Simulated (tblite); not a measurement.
# C8H13GeN: geometry relaxation

- system: C8H13GeN
- method: GFN2-xTB geometry optimisation, gas phase (tblite 0.8.0)

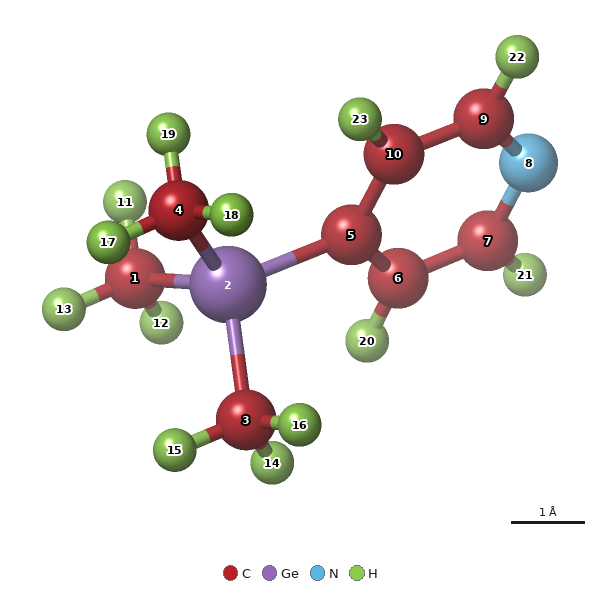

*The structure as given in the input (ball-and-stick view, seen at a tilt; atoms are numbered from 1 in the order of the input). Sticks mark near contacts.*

Bond lengths as drawn: C–C 1.39 to 1.41 Å, C–Ge 1.93 to 1.95 Å, C–H 1.08 to 1.12 Å and C–N 1.36 Å.

Input
```
{"job": {"xc": "GFN2-xTB", "basis": "xTB", "kind": "relax"}, "charge": 0, "multiplicity": 1}
C     -1.833000    -1.649300    -0.322700
Ge    -1.053500     0.110800    -0.055400
C     -1.663300     0.825700     1.650400
C     -1.607600     1.296800    -1.493900
C      0.866200    -0.072900     0.020500
C      1.453500    -0.885300     0.982400
C      2.850300    -1.005200     1.017400
N      3.623100    -0.337300     0.121700
C      3.069300     0.451100    -0.835300
C      1.672800     0.603600    -0.902100
H     -1.484800    -2.067800    -1.285200
H     -1.551400    -2.322700     0.511100
H     -2.951500    -1.549800    -0.338600
H     -1.375000     0.145700     2.467800
H     -2.780500     0.935100     1.623700
H     -1.218700     1.827800     1.824400
H     -2.712200     1.370800    -1.485300
H     -1.167400     2.289800    -1.329500
H     -1.263400     0.881300    -2.450500
H      0.854800    -1.414300     1.711600
H      3.316100    -1.627900     1.772300
H      3.701100     0.973700    -1.539700
H      1.250300     1.247500    -1.655100
```

The first line tells a small driver script what to run in tblite; the rest is the geometry in Å.

Run as:
```bash
OMP_NUM_THREADS=1 python <driver script> task.json out
```

What the program printed
```
step      E/eV     max force
  0    -776.90880    2.327
  1    -777.08961    0.976
  2    -777.14843    0.714
  3    -777.18682    0.376
  4    -777.21209    0.335
  5    -777.23069    0.371
  6    -777.24081    0.276
  7    -777.25366    0.282
  8    -777.26415    0.273
  9    -777.27040    0.190
 10    -777.27294    0.081
 11    -777.27422    0.070
 12    -777.27514    0.060
 13    -777.27578    0.058
 14    -777.27619    0.053
 15    -777.27649    0.061
 16    -777.27673    0.061
 17    -777.27689    0.038
 18    -777.27689    0.038
 19    -777.27694    0.022
 20    -777.27700    0.012
 21    -777.27702    0.011
 22    -777.27705    0.009
 23    -777.27707    0.010
 24    -777.27709    0.010
 25    -777.27710    0.010
 26    -777.27711    0.009
 27    -777.27713    0.010
 28    -777.27714    0.007
 29    -777.27715    0.008
 30    -777.27717    0.008
 31    -777.27718    0.011
 32    -777.27720    0.009
 33    -777.27721    0.007
 34    -777.27722    0.007
 35    -777.27724    0.009
 36    -777.27725    0.010
 37    -777.27726    0.010
 38    -777.27726    0.006
 39    -777.27727    0.004
 40    -777.27727    0.004
 41    -777.27727    0.005
 42    -777.27728    0.006
 43    -777.27728    0.006
 44    -777.27729    0.009
 45    -777.27729    0.008
 46    -777.27730    0.006
 47    -777.27730    0.005
 48    -777.27730    0.003
```

Trajectory as extended XYZ (Å, eV, eV/Å), 12 frames, from step=0 to step=48
```
23
Properties=species:S:1:pos:R:3:forces:R:3 step=0 energy=-776.90880
C    -1.8330   -1.6493   -0.3227   -0.7770  -0.7130  -0.0310
Ge   -1.0535    0.1108   -0.0554   -0.2500   0.0190   0.1590
C    -1.6633    0.8257    1.6504   -0.6680   0.5420   0.5940
C    -1.6076    1.2968   -1.4939   -0.2480   0.2990  -0.3290
C     0.8662   -0.0729    0.0205    0.6380   0.2190  -0.3870
C     1.4535   -0.8853    0.9824    0.9960   0.0370  -0.0850
C     2.8503   -1.0052    1.0174   -0.3740   1.3480  -1.5890
N     3.6231   -0.3373    0.1217   -0.5960  -0.0110  -0.0520
C     3.0693    0.4511   -0.8353   -1.0220  -1.2050   1.7090
C     1.6728    0.6036   -0.9021    1.0340  -0.4380   0.4820
H    -1.4848   -2.0678   -1.2852   -0.3380   0.0220   0.6210
H    -1.5514   -2.3227    0.5111   -0.2510   0.2430  -0.6580
H    -2.9515   -1.5498   -0.3386    1.0320  -0.3070  -0.0560
H    -1.3750    0.1457    2.4678   -0.2640   0.4840  -0.2360
H    -2.7805    0.9351    1.6237    1.0430  -0.0850   0.2410
H    -1.2187    1.8278    1.8244   -0.3540  -0.6740   0.0700
H    -2.7122    1.3708   -1.4853    0.6950   0.0910  -0.2050
H    -1.1674    2.2898   -1.3295   -0.3070  -0.2720  -0.3080
H    -1.2634    0.8813   -2.4505   -0.2830   0.3900   0.2030
H     0.8548   -1.4143    1.7116   -0.0710   0.0350  -0.0770
H     3.3161   -1.6279    1.7723    0.2770   0.2100  -0.3010
H     3.7011    0.9737   -1.5397    0.2490  -0.2330   0.2600
H     1.2503    1.2475   -1.6551   -0.1590   0.0010  -0.0280
23
Properties=species:S:1:pos:R:3:forces:R:3 step=4 energy=-777.21209
C    -1.8501   -1.6682   -0.3229    0.0330   0.1070   0.0320
Ge   -1.0676    0.1087   -0.0443    0.0180   0.0170  -0.0560
C    -1.6774    0.8387    1.6694    0.0230  -0.0400  -0.0860
C    -1.6087    1.3042   -1.5022    0.0220  -0.0220   0.0310
C     0.8783   -0.0701    0.0119   -0.2370   0.0430  -0.0230
C     1.4720   -0.8741    0.9712    0.0750   0.0490  -0.0480
C     2.8498   -0.9731    0.9822   -0.0590   0.0520  -0.0700
N     3.6312   -0.3428    0.1204    0.1050  -0.0190   0.0210
C     3.0587    0.4230   -0.7922   -0.0940  -0.0320   0.0410
C     1.6912    0.5951   -0.8898    0.0380  -0.0770   0.1130
H    -1.5072   -2.0806   -1.2586    0.0010  -0.1920  -0.1740
H    -1.5673   -2.3282    0.4814   -0.0060  -0.2570   0.1190
H    -2.9244   -1.5768   -0.3448   -0.2610  -0.1350  -0.0320
H    -1.3943    0.1745    2.4698   -0.0090  -0.0600   0.2960
H    -2.7512    0.9364    1.6482   -0.2440   0.0660   0.1450
H    -1.2362    1.8079    1.8400    0.0400   0.2130   0.1410
H    -2.6874    1.3834   -1.5058   -0.1320   0.0890  -0.1060
H    -1.1861    2.2885   -1.3552    0.0010   0.1830  -0.1010
H    -1.2821    0.9087   -2.4539   -0.0110   0.0560  -0.1970
H     0.8647   -1.4035    1.6935    0.0430   0.0030  -0.0210
H     3.3316   -1.5897    1.7215    0.2830  -0.0860   0.0800
H     3.7034    0.9316   -1.4878    0.3300   0.0230  -0.0540
H     1.2543    1.2335   -1.6421    0.0420   0.0190  -0.0490
23
Properties=species:S:1:pos:R:3:forces:R:3 step=8 energy=-777.26415
C    -1.8613   -1.6852   -0.3232   -0.0830  -0.1400  -0.0350
Ge   -1.0836    0.1116   -0.0476   -0.1240  -0.0240   0.0590
C    -1.6860    0.8448    1.6881   -0.0710   0.0460   0.1290
C    -1.6120    1.3172   -1.5175   -0.0720   0.0850  -0.1050
C     0.8639   -0.0663    0.0102    0.2710  -0.0210   0.0250
C     1.4797   -0.8650    0.9636    0.0730  -0.0840   0.0800
C     2.8600   -0.9709    0.9789    0.0490  -0.0650   0.0790
N     3.6458   -0.3447    0.1206   -0.0330   0.0080   0.0060
C     3.0671    0.4196   -0.7876    0.1130   0.0730  -0.1010
C     1.6959    0.5912   -0.8814    0.1000   0.0810  -0.1330
H    -1.5218   -2.1136   -1.2646   -0.0370   0.0230   0.0700
H    -1.5801   -2.3661    0.4787   -0.0490   0.0570  -0.0700
H    -2.9470   -1.6150   -0.3521    0.0590  -0.0690   0.0090
H    -1.4085    0.1872    2.5107   -0.0300   0.0750  -0.0660
H    -2.7695    0.9488    1.6861    0.0720   0.0280   0.0570
H    -1.2439    1.8235    1.8695   -0.0660  -0.0920   0.0000
H    -2.6948    1.4049   -1.5338   -0.0080   0.0360  -0.0360
H    -1.1965    2.3132   -1.3854   -0.0110  -0.0270  -0.0170
H    -1.2935    0.9334   -2.4834    0.0000   0.0210   0.0210
H     0.8792   -1.3997    1.6837   -0.0130  -0.0530   0.0740
H     3.3796   -1.5835    1.7079   -0.0870   0.0000   0.0010
H     3.7524    0.9136   -1.4688   -0.0900   0.0090  -0.0020
H     1.2700    1.2280   -1.6426    0.0370   0.0330  -0.0450
23
Properties=species:S:1:pos:R:3:forces:R:3 step=13 energy=-777.27578
C    -1.8712   -1.6958   -0.3256   -0.0110   0.0030   0.0020
Ge   -1.0904    0.1101   -0.0444    0.0100   0.0160  -0.0270
C    -1.6953    0.8480    1.6986   -0.0130   0.0030   0.0000
C    -1.6208    1.3249   -1.5265   -0.0070  -0.0080   0.0120
C     0.8818   -0.0659    0.0108   -0.0570   0.0050  -0.0120
C     1.4887   -0.8704    0.9684   -0.0010   0.0250  -0.0280
C     2.8690   -0.9737    0.9815    0.0070   0.0050  -0.0090
N     3.6517   -0.3442    0.1216    0.0160   0.0030   0.0010
C     3.0795    0.4216   -0.7910   -0.0020  -0.0090   0.0100
C     1.7086    0.5947   -0.8887   -0.0050  -0.0270   0.0360
H    -1.5286   -2.1220   -1.2639   -0.0030   0.0100  -0.0040
H    -1.5888   -2.3734    0.4746    0.0000   0.0050   0.0090
H    -2.9551   -1.6367   -0.3533   -0.0100  -0.0090  -0.0020
H    -1.4145    0.1949    2.5193   -0.0010  -0.0140  -0.0010
H    -2.7754    0.9580    1.7064   -0.0150   0.0040   0.0110
H    -1.2521    1.8229    1.8784   -0.0020   0.0070  -0.0100
H    -2.7029    1.4181   -1.5490    0.0040   0.0110  -0.0150
H    -1.2002    2.3183   -1.3947   -0.0080  -0.0170   0.0130
H    -1.2960    0.9411   -2.4901   -0.0070  -0.0090   0.0230
H     0.8842   -1.4051    1.6901    0.0450   0.0150  -0.0210
H     3.3828   -1.5871    1.7106   -0.0010  -0.0230   0.0250
H     3.7595    0.9162   -1.4724    0.0140   0.0220  -0.0280
H     1.2809    1.2324   -1.6506    0.0470  -0.0180   0.0150
23
Properties=species:S:1:pos:R:3:forces:R:3 step=17 energy=-777.27689
C    -1.8739   -1.6957   -0.3256   -0.0030  -0.0020   0.0010
Ge   -1.0923    0.1111   -0.0456   -0.0330  -0.0080   0.0180
C    -1.6985    0.8483    1.6989   -0.0020   0.0010   0.0010
C    -1.6237    1.3245   -1.5255   -0.0040   0.0060  -0.0060
C     0.8796   -0.0658    0.0095    0.0150   0.0010  -0.0020
C     1.4912   -0.8683    0.9653    0.0040  -0.0060   0.0050
C     2.8717   -0.9733    0.9805    0.0060   0.0020  -0.0010
N     3.6569   -0.3440    0.1222    0.0080  -0.0040   0.0010
C     3.0828    0.4209   -0.7902    0.0050   0.0000   0.0020
C     1.7114    0.5922   -0.8865    0.0070   0.0060  -0.0100
H    -1.5305   -2.1211   -1.2640    0.0000   0.0050  -0.0020
H    -1.5903   -2.3725    0.4750    0.0050   0.0050   0.0040
H    -2.9582   -1.6419   -0.3537   -0.0050   0.0100   0.0000
H    -1.4159    0.1943    2.5188   -0.0010  -0.0040  -0.0080
H    -2.7786    0.9602    1.7116   -0.0030  -0.0060  -0.0060
H    -1.2543    1.8232    1.8777    0.0000   0.0020  -0.0050
H    -2.7048    1.4223   -1.5540   -0.0120  -0.0040   0.0040
H    -1.2017    2.3165   -1.3932    0.0070   0.0070   0.0130
H    -1.2972    0.9400   -2.4874    0.0050  -0.0140  -0.0040
H     0.8922   -1.4042    1.6888    0.0030  -0.0040   0.0050
H     3.3798   -1.5896    1.7130   -0.0040   0.0110  -0.0150
H     3.7588    0.9190   -1.4755   -0.0040  -0.0120   0.0180
H     1.2908    1.2307   -1.6501    0.0070   0.0070  -0.0140
23
Properties=species:S:1:pos:R:3:forces:R:3 step=21 energy=-777.27702
C    -1.8744   -1.6959   -0.3255   -0.0040   0.0010   0.0010
Ge   -1.0940    0.1107   -0.0447    0.0080   0.0030  -0.0060
C    -1.6988    0.8485    1.6991   -0.0040   0.0000   0.0000
C    -1.6240    1.3248   -1.5258   -0.0030  -0.0020   0.0040
C     0.8801   -0.0657    0.0093   -0.0090   0.0010  -0.0010
C     1.4915   -0.8684    0.9654    0.0000   0.0050  -0.0050
C     2.8719   -0.9730    0.9803   -0.0030  -0.0010   0.0000
N     3.6574   -0.3442    0.1222    0.0010   0.0010  -0.0020
C     3.0830    0.4208   -0.7899   -0.0020  -0.0010   0.0010
C     1.7117    0.5925   -0.8871    0.0000  -0.0010   0.0000
H    -1.5305   -2.1207   -1.2641   -0.0020   0.0040   0.0010
H    -1.5899   -2.3721    0.4753    0.0000   0.0020   0.0020
H    -2.9586   -1.6412   -0.3537   -0.0040   0.0020   0.0010
H    -1.4160    0.1940    2.5183   -0.0010  -0.0030  -0.0010
H    -2.7789    0.9597    1.7112   -0.0050  -0.0020  -0.0010
H    -1.2543    1.8233    1.8773   -0.0020   0.0010  -0.0030
H    -2.7055    1.4221   -1.5538    0.0000   0.0010  -0.0010
H    -1.2013    2.3167   -1.3923   -0.0010  -0.0060   0.0050
H    -1.2969    0.9390   -2.4874   -0.0010  -0.0030   0.0080
H     0.8925   -1.4045    1.6891    0.0060   0.0000  -0.0010
H     3.3798   -1.5891    1.7122    0.0060  -0.0030   0.0020
H     3.7589    0.9184   -1.4745    0.0100   0.0010   0.0010
H     1.2915    1.2311   -1.6511    0.0100   0.0000  -0.0040
23
Properties=species:S:1:pos:R:3:forces:R:3 step=26 energy=-777.27711
C    -1.8755   -1.6949   -0.3249   -0.0010  -0.0010   0.0000
Ge   -1.0941    0.1109   -0.0448    0.0020  -0.0030   0.0050
C    -1.7001    0.8482    1.6985   -0.0020   0.0000   0.0020
C    -1.6250    1.3241   -1.5246   -0.0010   0.0010  -0.0020
C     0.8799   -0.0652    0.0084    0.0060   0.0010  -0.0020
C     1.4918   -0.8677    0.9645    0.0010  -0.0020   0.0020
C     2.8721   -0.9731    0.9800    0.0050   0.0010  -0.0010
N     3.6578   -0.3442    0.1222    0.0090  -0.0020   0.0020
C     3.0837    0.4208   -0.7898    0.0070   0.0010  -0.0010
C     1.7125    0.5926   -0.8877    0.0030   0.0000  -0.0020
H    -1.5316   -2.1192   -1.2637   -0.0040   0.0000   0.0000
H    -1.5902   -2.3711    0.4758   -0.0040   0.0000   0.0000
H    -2.9598   -1.6401   -0.3529    0.0010   0.0020   0.0030
H    -1.4169    0.1934    2.5173   -0.0020   0.0020   0.0010
H    -2.7805    0.9586    1.7106    0.0000  -0.0020  -0.0020
H    -1.2559    1.8233    1.8764   -0.0050  -0.0010   0.0010
H    -2.7062    1.4223   -1.5539   -0.0020  -0.0010   0.0020
H    -1.2014    2.3153   -1.3901    0.0000   0.0020  -0.0010
H    -1.2969    0.9374   -2.4852    0.0000   0.0000  -0.0030
H     0.8944   -1.4044    1.6888   -0.0060   0.0010   0.0000
H     3.3809   -1.5891    1.7116   -0.0040   0.0000  -0.0010
H     3.7613    0.9182   -1.4732   -0.0010   0.0020  -0.0010
H     1.2950    1.2311   -1.6531   -0.0030   0.0010  -0.0030
23
Properties=species:S:1:pos:R:3:forces:R:3 step=30 energy=-777.27717
C    -1.8763   -1.6943   -0.3244   -0.0010  -0.0030   0.0010
Ge   -1.0932    0.1106   -0.0441    0.0000   0.0040  -0.0070
C    -1.7013    0.8476    1.6982    0.0000   0.0010   0.0030
C    -1.6256    1.3235   -1.5238    0.0020   0.0020  -0.0020
C     0.8816   -0.0649    0.0076   -0.0030   0.0000   0.0000
C     1.4928   -0.8676    0.9640    0.0030   0.0030  -0.0030
C     2.8732   -0.9731    0.9796   -0.0020   0.0000   0.0000
N     3.6597   -0.3442    0.1225   -0.0050   0.0020  -0.0010
C     3.0859    0.4209   -0.7899   -0.0030   0.0000  -0.0010
C     1.7144    0.5925   -0.8887    0.0010  -0.0010   0.0020
H    -1.5336   -2.1185   -1.2635   -0.0010  -0.0030  -0.0020
H    -1.5917   -2.3707    0.4760    0.0020  -0.0060   0.0030
H    -2.9605   -1.6390   -0.3514   -0.0030   0.0070   0.0010
H    -1.4182    0.1935    2.5174   -0.0010  -0.0020   0.0060
H    -2.7817    0.9573    1.7096   -0.0040  -0.0050  -0.0050
H    -1.2587    1.8232    1.8764    0.0000   0.0050   0.0020
H    -2.7069    1.4221   -1.5536    0.0030  -0.0040   0.0040
H    -1.2019    2.3147   -1.3893   -0.0010   0.0020  -0.0020
H    -1.2971    0.9368   -2.4843   -0.0010   0.0020  -0.0020
H     0.8942   -1.4037    1.6882    0.0030   0.0040  -0.0050
H     3.3805   -1.5896    1.7115    0.0040  -0.0030   0.0020
H     3.7629    0.9190   -1.4732    0.0040   0.0000   0.0000
H     1.2968    1.2309   -1.6546    0.0030  -0.0040   0.0040
23
Properties=species:S:1:pos:R:3:forces:R:3 step=34 energy=-777.27722
C    -1.8774   -1.6942   -0.3235    0.0010   0.0040   0.0010
Ge   -1.0922    0.1107   -0.0442    0.0000  -0.0030   0.0060
C    -1.7027    0.8472    1.6986    0.0010  -0.0010  -0.0040
C    -1.6258    1.3235   -1.5235    0.0020  -0.0010   0.0010
C     0.8831   -0.0645    0.0063   -0.0010   0.0010  -0.0010
C     1.4942   -0.8670    0.9628   -0.0010  -0.0010   0.0020
C     2.8745   -0.9732    0.9792   -0.0010   0.0010   0.0000
N     3.6614   -0.3440    0.1227    0.0010  -0.0020   0.0020
C     3.0881    0.4211   -0.7900   -0.0020   0.0000   0.0000
C     1.7167    0.5923   -0.8896   -0.0030   0.0010  -0.0010
H    -1.5366   -2.1186   -1.2634   -0.0040  -0.0020   0.0050
H    -1.5932   -2.3714    0.4767   -0.0010   0.0010  -0.0050
H    -2.9617   -1.6359   -0.3492    0.0040   0.0020   0.0010
H    -1.4201    0.1934    2.5187   -0.0020   0.0050  -0.0030
H    -2.7836    0.9543    1.7072    0.0050  -0.0030  -0.0020
H    -1.2624    1.8239    1.8771   -0.0040  -0.0040   0.0020
H    -2.7072    1.4209   -1.5521    0.0020  -0.0010   0.0020
H    -1.2026    2.3149   -1.3888   -0.0010   0.0020  -0.0040
H    -1.2977    0.9367   -2.4841   -0.0010   0.0040  -0.0030
H     0.8946   -1.4022    1.6865    0.0020  -0.0040   0.0040
H     3.3808   -1.5905    1.7115    0.0030   0.0040  -0.0040
H     3.7655    0.9196   -1.4729   -0.0010  -0.0040   0.0050
H     1.2994    1.2299   -1.6558    0.0000   0.0040  -0.0040
23
Properties=species:S:1:pos:R:3:forces:R:3 step=39 energy=-777.27727
C    -1.8779   -1.6934   -0.3226    0.0000   0.0000  -0.0010
Ge   -1.0909    0.1106   -0.0439    0.0000   0.0020  -0.0030
C    -1.7035    0.8465    1.6982    0.0000   0.0000   0.0000
C    -1.6254    1.3234   -1.5231    0.0000   0.0010  -0.0010
C     0.8841   -0.0642    0.0056    0.0030  -0.0010   0.0020
C     1.4949   -0.8667    0.9624    0.0010  -0.0010   0.0020
C     2.8752   -0.9732    0.9790    0.0000  -0.0010   0.0010
N     3.6624   -0.3440    0.1228   -0.0040   0.0010  -0.0010
C     3.0892    0.4211   -0.7899   -0.0010   0.0010  -0.0020
C     1.7178    0.5924   -0.8904    0.0010   0.0000   0.0010
H    -1.5397   -2.1191   -1.2627    0.0000   0.0010  -0.0020
H    -1.5943   -2.3719    0.4766    0.0010   0.0020   0.0020
H    -2.9620   -1.6330   -0.3471   -0.0010   0.0010   0.0020
H    -1.4217    0.1941    2.5194    0.0020  -0.0030  -0.0010
H    -2.7845    0.9512    1.7048   -0.0020  -0.0010  -0.0020
H    -1.2658    1.8240    1.8780   -0.0010   0.0010  -0.0020
H    -2.7069    1.4196   -1.5505    0.0000   0.0000   0.0010
H    -1.2034    2.3155   -1.3895    0.0000   0.0000   0.0000
H    -1.2983    0.9376   -2.4845    0.0000   0.0000   0.0000
H     0.8954   -1.4020    1.6862    0.0020  -0.0010   0.0010
H     3.3819   -1.5905    1.7107    0.0010   0.0000   0.0010
H     3.7675    0.9193   -1.4719   -0.0010   0.0010  -0.0020
H     1.3013    1.2299   -1.6575    0.0000  -0.0010   0.0030
23
Properties=species:S:1:pos:R:3:forces:R:3 step=43 energy=-777.27728
C    -1.8781   -1.6930   -0.3224    0.0000   0.0020   0.0010
Ge   -1.0901    0.1108   -0.0443   -0.0030  -0.0020   0.0030
C    -1.7039    0.8461    1.6978    0.0000   0.0000  -0.0030
C    -1.6253    1.3235   -1.5232    0.0000   0.0000   0.0000
C     0.8849   -0.0643    0.0060   -0.0040   0.0000   0.0000
C     1.4953   -0.8671    0.9628    0.0000   0.0010  -0.0010
C     2.8755   -0.9734    0.9791    0.0030   0.0010  -0.0010
N     3.6622   -0.3440    0.1227    0.0060  -0.0010   0.0010
C     3.0895    0.4211   -0.7901    0.0020  -0.0010   0.0020
C     1.7181    0.5924   -0.8904   -0.0010  -0.0020   0.0030
H    -1.5410   -2.1190   -1.2629   -0.0020   0.0010   0.0020
H    -1.5945   -2.3712    0.4770    0.0020   0.0020  -0.0010
H    -2.9622   -1.6315   -0.3457    0.0010   0.0010   0.0000
H    -1.4216    0.1936    2.5189    0.0000   0.0010  -0.0040
H    -2.7851    0.9497    1.7034    0.0020  -0.0020   0.0010
H    -1.2674    1.8242    1.8778   -0.0010  -0.0010  -0.0010
H    -2.7069    1.4190   -1.5497    0.0000   0.0000  -0.0010
H    -1.2038    2.3158   -1.3898    0.0000   0.0010   0.0000
H    -1.2985    0.9380   -2.4848   -0.0010   0.0000  -0.0010
H     0.8960   -1.4026    1.6867    0.0010   0.0010  -0.0020
H     3.3826   -1.5905    1.7108    0.0010   0.0000   0.0000
H     3.7679    0.9192   -1.4722   -0.0010   0.0000  -0.0010
H     1.3016    1.2300   -1.6574   -0.0030  -0.0010   0.0030
23
Properties=species:S:1:pos:R:3:forces:R:3 step=48 energy=-777.27730
C    -1.8785   -1.6918   -0.3220   -0.0010  -0.0010   0.0000
Ge   -1.0894    0.1111   -0.0448    0.0010   0.0010  -0.0010
C    -1.7046    0.8454    1.6965   -0.0010   0.0000   0.0010
C    -1.6251    1.3238   -1.5234    0.0000   0.0000  -0.0010
C     0.8854   -0.0647    0.0066    0.0030   0.0000   0.0000
C     1.4963   -0.8674    0.9631    0.0020  -0.0010   0.0000
C     2.8767   -0.9734    0.9792    0.0000   0.0000   0.0010
N     3.6635   -0.3443    0.1225   -0.0020   0.0000   0.0000
C     3.0901    0.4208   -0.7901   -0.0010   0.0000   0.0000
C     1.7186    0.5921   -0.8896    0.0010   0.0010  -0.0010
H    -1.5435   -2.1186   -1.2627   -0.0010   0.0000   0.0000
H    -1.5941   -2.3696    0.4774    0.0010  -0.0010   0.0000
H    -2.9626   -1.6291   -0.3434   -0.0020  -0.0010   0.0000
H    -1.4214    0.1931    2.5172    0.0000   0.0000   0.0010
H    -2.7859    0.9467    1.7016   -0.0020  -0.0010   0.0020
H    -1.2702    1.8242    1.8770    0.0000   0.0010   0.0000
H    -2.7069    1.4184   -1.5488    0.0000   0.0010  -0.0020
H    -1.2044    2.3164   -1.3900    0.0000   0.0000   0.0000
H    -1.2991    0.9386   -2.4854    0.0000   0.0010   0.0000
H     0.8973   -1.4031    1.6870    0.0010   0.0000   0.0000
H     3.3839   -1.5904    1.7110    0.0000   0.0000   0.0000
H     3.7679    0.9190   -1.4728   -0.0010  -0.0010   0.0010
H     1.3013    1.2297   -1.6560    0.0010   0.0000   0.0010
```

Key numbers

```csv
quantity,value
outcome,converged
total energy,−777.2773 eV
hardware,"1 CPU thread, shared host"
peak memory,0.18 GiB
```

Cost: the GFN2-xTB geometry optimisation behind this (23 atoms in its input) took 0.38 s on one thread of Intel Xeon 6975P-C. The machine was shared with other jobs.
